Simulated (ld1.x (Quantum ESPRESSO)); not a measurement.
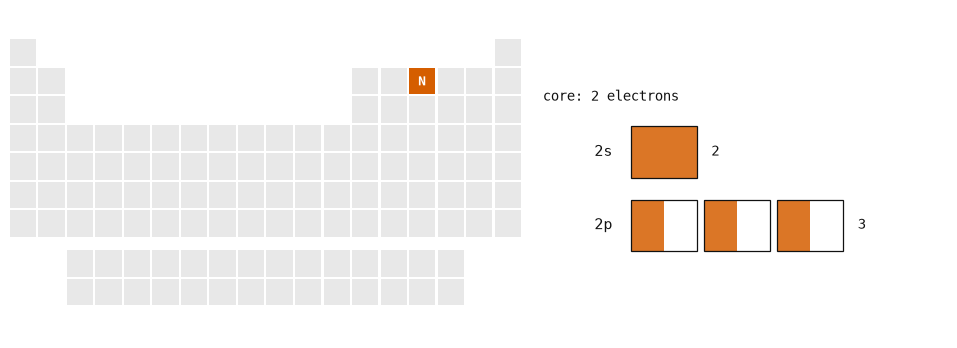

Left, the place of nitrogen in the periodic table; right, the valence shells of the reference configuration: a box for each of the 2l + 1 orbitals, shaded by the share of the shell that is filled, with the electron count at the right.

Run report: N, pseudopotential generation (part 1 of 2)

Nitrogen (N, Z = 7), core [He], reference valence 2s2 2p3, valence charge 5. Computed at this level: PAW potential, PBEsol, scalar-relativistic, made with ld1.x (Quantum ESPRESSO) 7.5.

Input file:
```
 &input
   title='N', zed=7., rel=1, dft='PBESOL', iswitch=3,
   config='[He] 2s2 2p3 3d-2',
   nld=3, rlderiv=3.30, eminld=-3.0, emaxld=5.0, deld=0.02
 /
 &inputp
   pseudotype=3, lpaw=.true., tm=.true., lloc=-1, rcloc=2.95,
   nlcc=.true., new_core_ps=.true., rcore=0.74,
   which_augfun='PSQ', rmatch_augfun_nc=.true.,
   file_pseudopw='N.UPF', file_wfcaegen='ae.wfc', file_wfcncgen='nc.wfc', file_beta='beta', file_chi='chi', file_wfcusgen='us.wfc'
 /
6
2S  1  0   2.00   0.00  0.65  0.75  0.0
2S  1  0   0.00   1.05  0.65  0.75  0.0
2P  2  1   3.00   0.00  2.40  2.95  0.0
2P  2  1   0.00   0.40  2.40  2.95  0.0
3D  3  2  -2.00   0.25  2.75  3.05  0.0
3D  3  2  -2.00   1.70  2.75  3.05  0.0
 &test
   configts(1)='2s2 2p3'
 /
```

Input of the test run:
```
 &input
   title='N', zed=7., rel=1, dft='PBESOL', iswitch=2,
   config='[He] 2s2 2p3 3d-2'
 /
 &test
   file_pseudo='N.UPF', nconf=8,
   configts(1)='2s2 2p3',
   configts(2)='2s2 2p2',
   configts(3)='2s2 2p1',
   configts(4)='2s2 2p0',
   configts(5)='2s1 2p4',
   configts(6)='2s2 2p3.3',
   configts(7)='2s1 2p3',
   configts(8)='2s2 2p2.5'
 /
```

Command:
```bash
ld1.x < N.in > N.out
```

Log:
```
     Program LD1 v.7.5
     --------------------------- All-electron run ----------------------------

     N
     scalar relativistic calculation

     atomic number is  7.00
     dft =PBESOL   lsd =0 sic =0 latt =0  beta=0.20 tr2=1.0E-14
     Exchange-correlation= PBESOL
                           (   1   4  10   8   0   0   0)
     mesh =1085 r(mesh) =  99.89202 a.u. xmin = -7.00 dx = 0.01250
     1 Ry =  13.60569312 eV, c = 137.03599908

     n l     nl                  e(Ry)          e(Ha)          e(eV)
     1 0     1S 1( 2.00)       -28.1565       -14.0782      -383.0885
     2 0     2S 1( 2.00)        -1.3565        -0.6782       -18.4557
     2 1     2P 1( 3.00)        -0.5171        -0.2586        -7.0361

     final scf error:  8.8E-15 reached in  32 iterations

     Etot =    -108.483644 Ry,     -54.241822 Ha,   -1475.995173 eV

     Ekin =     108.209120 Ry,      54.104560 Ha,    1472.260086 eV
     Encl =    -255.679607 Ry,    -127.839804 Ha,   -3478.698271 eV
     Eh   =      51.672015 Ry,      25.836008 Ha,     703.033585 eV
     Exc  =     -12.685173 Ry,      -6.342587 Ha,    -172.590572 eV

     normalization and overlap integrals

     s(1S/1S) =  1.000000  <r> =   0.2302  <r2> =    0.0717  r(max) =   0.1483
     s(2S/2S) =  1.000000  <r> =   1.3234  <r2> =    2.1269  r(max) =   1.0167
     s(2P/2P) =  1.000000  <r> =   1.4836  <r2> =    2.9125  r(max) =   0.9793

     ------------------------ End of All-electron run ------------------------

     --------------------- Generating PAW atomic setup --------------------

      Generating local potential from pseudized AE potential:
      Matching radius rcloc =   2.9500

      Local pseudo, rcloc= 2.942 Estimated cut-off energy=     2.87 Ry

      Computing core charge for nlcc:

       r > 0.74 : true rho core
      Core charge pseudized with two Bessel functions
      Integrated core pseudo-charge :   0.29
      Wfc-us  2S rcutus= 0.744  Estimated cut-off energy=    74.38 Ry
      Wfc-us  2S rcutus= 0.744  Estimated cut-off energy=    77.46 Ry
      Wfc-us  2P rcutus= 2.942  Estimated cut-off energy=     9.55 Ry
      Wfc-us  2P rcutus= 2.942  Estimated cut-off energy=    19.03 Ry
      Wfc-us  3D rcutus= 3.016  Estimated cut-off energy=    11.31 Ry
      Wfc-us  3D rcutus= 3.016  Estimated cut-off energy=    14.07 Ry

     Required augmentation: PSQ   radius:    3.050000

     Q pseudized with Bessel functions
     Expected ecutrho=     692.8358 due to l1=  0   l2=  1

     Estimated PAW energy =  -27.169503 Ryd

     The PAW screened D coefficients
    -1.27580    -1.22282     0.00000     0.00000     0.00000     0.00000
    -1.22282    -1.34831     0.00000     0.00000     0.00000     0.00000
     0.00000     0.00000    -0.70606    -0.53057     0.00000     0.00000
     0.00000     0.00000    -0.53057    -2.71251     0.00000     0.00000
     0.00000     0.00000     0.00000     0.00000    -0.01299    -0.02070
     0.00000     0.00000     0.00000     0.00000    -0.02070    -0.00977

     The PAW descreened D coefficients (US)
    -1.21426    -1.12723     0.00000     0.00000     0.00000     0.00000
    -1.12723    -1.21775     0.00000     0.00000     0.00000     0.00000
     0.00000     0.00000     0.09622    -0.59260     0.00000     0.00000
     0.00000     0.00000    -0.59260    -4.26691     0.00000     0.00000
     0.00000     0.00000     0.00000     0.00000     0.00650     0.00242
     0.00000     0.00000     0.00000     0.00000     0.00242     0.03476

     ------------------- End of pseudopotential generation -------------------

     --------------------------- All-electron run ----------------------------

     N
     scalar relativistic calculation

     atomic number is  7.00
     dft = SLA  PW   PSX  PSC   lsd =0 sic =0 latt =0  beta=0.20 tr2=1.0E-14
     Exchange-correlation=  SLA  PW   PSX  PSC
                           (   1   4  10   8   0   0   0)
     mesh =1085 r(mesh) =  99.89202 a.u. xmin = -7.00 dx = 0.01250
     1 Ry =  13.60569312 eV, c = 137.03599908

     n l     nl                  e(Ry)          e(Ha)          e(eV)
     1 0     1S 1( 2.00)       -28.1565       -14.0782      -383.0885
     2 0     2S 1( 2.00)        -1.3565        -0.6782       -18.4557
     2 1     2P 1( 3.00)        -0.5171        -0.2586        -7.0361

     final scf error:  8.8E-15 reached in  32 iterations

     Etot =    -108.483644 Ry,     -54.241822 Ha,   -1475.995173 eV

     Ekin =     108.209120 Ry,      54.104560 Ha,    1472.260086 eV
     Encl =    -255.679607 Ry,    -127.839804 Ha,   -3478.698271 eV
     Eh   =      51.672015 Ry,      25.836008 Ha,     703.033585 eV
     Exc  =     -12.685173 Ry,      -6.342587 Ha,    -172.590572 eV

     normalization and overlap integrals

     s(1S/1S) =  1.000000  <r> =   0.2302  <r2> =    0.0717  r(max) =   0.1483
     s(2S/2S) =  1.000000  <r> =   1.3234  <r2> =    2.1269  r(max) =   1.0167
     s(2P/2P) =  1.000000  <r> =   1.4836  <r2> =    2.9125  r(max) =   0.9793

     ------------------------ End of All-electron run ------------------------

     Computing logarithmic derivative in   3.31302
     Computing logarithmic derivative in   3.31302
     Computing the partial wave expansion
     R is outside the sphere for l=    0 j= 0.00
     R is outside the sphere for l=    0 j= 0.00
     R is outside the sphere for l=    1 j= 0.00
     R is outside the sphere for l=    1 j= 0.00
     R is outside the sphere for l=    2 j= 0.00
     R is outside the sphere for l=    2 j= 0.00

     ---------------------- Testing the pseudopotential ----------------------

     N
     scalar relativistic calculation

     atomic number is  7.00   valence charge is  5.00
     dft = SLA  PW   PSX  PSC   lsd =0 sic =0 latt =0  beta=0.20 tr2=1.0E-14
     mesh =1085 r(mesh) =  99.89202 xmin = -7.00 dx = 0.01250

     n l     nl             e AE (Ry)        e PS (Ry)    De AE-PS (Ry)
     1 0     2S   1( 2.00)       -1.35647       -1.35647       -0.00000
     2 1     2P   1( 3.00)       -0.51714       -0.51714       -0.00000

     eps = 2.8E-16  iter =  3

     Etot =    -108.483644 Ry,     -54.241822 Ha,   -1475.995173 eV
     Etotps =   -27.169502 Ry,     -13.584751 Ha,    -369.659911 eV

     Ekin =      20.386639 Ry,      10.193319 Ha,     277.374350 eV
     Encl =     -51.185118 Ry,     -25.592559 Ha,    -696.409007 eV
     Ehrt =      16.314150 Ry,       8.157075 Ha,     221.965325 eV
     Ecxc =     -12.685174 Ry,      -6.342587 Ha,    -172.590579 eV
     (Ecc =      -0.349968 Ry,      -0.174984 Ha,      -4.761555 eV)

     ---------------------- End of pseudopotential test ----------------------
```

Output of the test run (extracts):
```
     ---------------------- Testing the pseudopotential ----------------------

     N
     scalar relativistic calculation

     atomic number is  7.00   valence charge is  5.00
     dft =SLA  PW   PSX  PSC   lsd =0 sic =0 latt =0  beta=0.20 tr2=1.0E-14
     mesh =1085 r(mesh) =  99.89202 xmin = -7.00 dx = 0.01250

     n l     nl             e AE (Ry)        e PS (Ry)    De AE-PS (Ry)
     1 0     2S   1( 2.00)       -1.35647       -1.35647       -0.00000
     2 1     2P   1( 3.00)       -0.51714       -0.51714       -0.00000

     eps = 2.8E-16  iter =  3

     Etot =    -108.483644 Ry,     -54.241822 Ha,   -1475.995173 eV
     Etotps =   -27.169502 Ry,     -13.584751 Ha,    -369.659911 eV

     Ekin =      20.386639 Ry,      10.193319 Ha,     277.374350 eV
     Encl =     -51.185118 Ry,     -25.592559 Ha,    -696.409007 eV
     Ehrt =      16.314150 Ry,       8.157075 Ha,     221.965325 eV
     Ecxc =     -12.685174 Ry,      -6.342587 Ha,    -172.590579 eV
     (Ecc =      -0.349968 Ry,      -0.174984 Ha,      -4.761555 eV)

     ---------------------- End of pseudopotential test ----------------------

     ---------------------- Testing the pseudopotential ----------------------

     N
     scalar relativistic calculation

     atomic number is  7.00   valence charge is  5.00
     dft =SLA  PW   PSX  PSC   lsd =0 sic =0 latt =0  beta=0.20 tr2=1.0E-14
     mesh =1085 r(mesh) =  99.89202 xmin = -7.00 dx = 0.01250

     n l     nl             e AE (Ry)        e PS (Ry)    De AE-PS (Ry)
     1 0     2S   1( 2.00)       -2.37440       -2.99072        0.61633  !
     2 1     2P   1( 2.00)       -1.51394       -1.51394        0.00000

     eps = 7.8E-28  iter =  6

     Etot =    -107.489880 Ry,     -53.744940 Ha,   -1462.474316 eV
     Etotps =   -16.826946 Ry,      -8.413473 Ha,    -228.942265 eV
     dEtot_ae =       0.993765 Ry
     dEtot_ps =      10.342556 Ry,   Delta E=      -9.348792 Ry

     Ekin =      -9.009333 Ry,      -4.504666 Ha,    -122.578214 eV
     Encl =       0.000000 Ry,       0.000000 Ha,       0.000000 eV
     Ehrt =       0.000000 Ry,       0.000000 Ha,       0.000000 eV
     Ecxc =      -7.817614 Ry,      -3.908807 Ha,    -106.364051 eV
     (Ecc =      -0.349968 Ry,      -0.174984 Ha,      -4.761555 eV)

     ---------------------- End of pseudopotential test ----------------------

     ---------------------- Testing the pseudopotential ----------------------

     N
     scalar relativistic calculation

     atomic number is  7.00   valence charge is  5.00
     dft =SLA  PW   PSX  PSC   lsd =0 sic =0 latt =0  beta=0.20 tr2=1.0E-14
     mesh =1085 r(mesh) =  99.89202 xmin = -7.00 dx = 0.01250

     n l     nl             e AE (Ry)        e PS (Ry)    De AE-PS (Ry)
     1 0     2S   1( 2.00)       -3.59861       -4.99042        1.39181  !
     2 1     2P   1( 1.00)       -2.74620       -2.74620        0.00000

     eps = 3.5E-15  iter =  9

     Etot =    -105.377725 Ry,     -52.688863 Ha,   -1433.736989 eV
     Etotps =   -23.360853 Ry,     -11.680427 Ha,    -317.840600 eV
     dEtot_ae =       3.105919 Ry
     dEtot_ps =       3.808649 Ry,   Delta E=      -0.702730 Ry

     Ekin =      10.697551 Ry,       5.348775 Ha,     145.547591 eV
     Encl =     -27.399769 Ry,     -13.699884 Ha,    -372.792843 eV
     Ehrt =       3.262061 Ry,       1.631031 Ha,      44.382602 eV
     Ecxc =      -9.920696 Ry,      -4.960348 Ha,    -134.977949 eV
     (Ecc =      -0.349968 Ry,      -0.174984 Ha,      -4.761555 eV)

     ---------------------- End of pseudopotential test ----------------------

     ---------------------- Testing the pseudopotential ----------------------

     N
     scalar relativistic calculation

     atomic number is  7.00   valence charge is  5.00
     dft =SLA  PW   PSX  PSC   lsd =0 sic =0 latt =0  beta=0.20 tr2=1.0E-14
     mesh =1085 r(mesh) =  99.89202 xmin = -7.00 dx = 0.01250

     n l     nl             e AE (Ry)        e PS (Ry)    De AE-PS (Ry)
     1 0     2S   1( 2.00)       -4.98722       -4.99042        0.00320
     2 1     2P   1( 0.00)       -4.17580       -4.16162       -0.01419  !

     eps = 6.3E-15  iter =  9

     Etot =    -101.931767 Ry,     -50.965884 Ha,   -1386.852344 eV
     Etotps =   -20.614655 Ry,     -10.307327 Ha,    -280.476663 eV
     dEtot_ae =       6.551877 Ry
     dEtot_ps =       6.554848 Ry,   Delta E=      -0.002971 Ry

     Ekin =      13.443749 Ry,       6.721875 Ha,     182.911527 eV
     Encl =     -27.399769 Ry,     -13.699884 Ha,    -372.792843 eV
     Ehrt =       3.262061 Ry,       1.631031 Ha,      44.382602 eV
     Ecxc =      -9.920696 Ry,      -4.960348 Ha,    -134.977949 eV
     (Ecc =      -0.349968 Ry,      -0.174984 Ha,      -4.761555 eV)

     ---------------------- End of pseudopotential test ----------------------

     ---------------------- Testing the pseudopotential ----------------------

     N
     scalar relativistic calculation

     atomic number is  7.00   valence charge is  5.00
     dft =SLA  PW   PSX  PSC   lsd =0 sic =0 latt =0  beta=0.20 tr2=1.0E-14
     mesh =1085 r(mesh) =  99.89202 xmin = -7.00 dx = 0.01250

     n l     nl             e AE (Ry)        e PS (Ry)    De AE-PS (Ry)
     1 0     2S   1( 1.00)       -1.38978       -1.38981        0.00003
     2 1     2P   1( 4.00)       -0.54835       -0.54839        0.00004

     eps = 2.8E-15  iter =  7

     Etot =    -107.643238 Ry,     -53.821619 Ha,   -1464.560865 eV
     Etotps =   -26.329132 Ry,     -13.164566 Ha,    -358.226092 eV
     dEtot_ae =       0.840406 Ry
     dEtot_ps =       0.840370 Ry,   Delta E=       0.000036 Ry

     Ekin =      19.397800 Ry,       9.698900 Ha,     263.920510 eV
     Encl =     -49.301771 Ry,     -24.650885 Ha,    -670.784765 eV
     Ehrt =      16.134119 Ry,       8.067060 Ha,     219.515873 eV
     Ecxc =     -12.559280 Ry,      -6.279640 Ha,    -170.877710 eV
     (Ecc =      -0.349968 Ry,      -0.174984 Ha,      -4.761555 eV)

     ---------------------- End of pseudopotential test ----------------------
```

(Continued in part 2.) Outcome of the run: generated.

Cost: the run behind this took 2.4 s of wall time on one thread (processor not recorded).
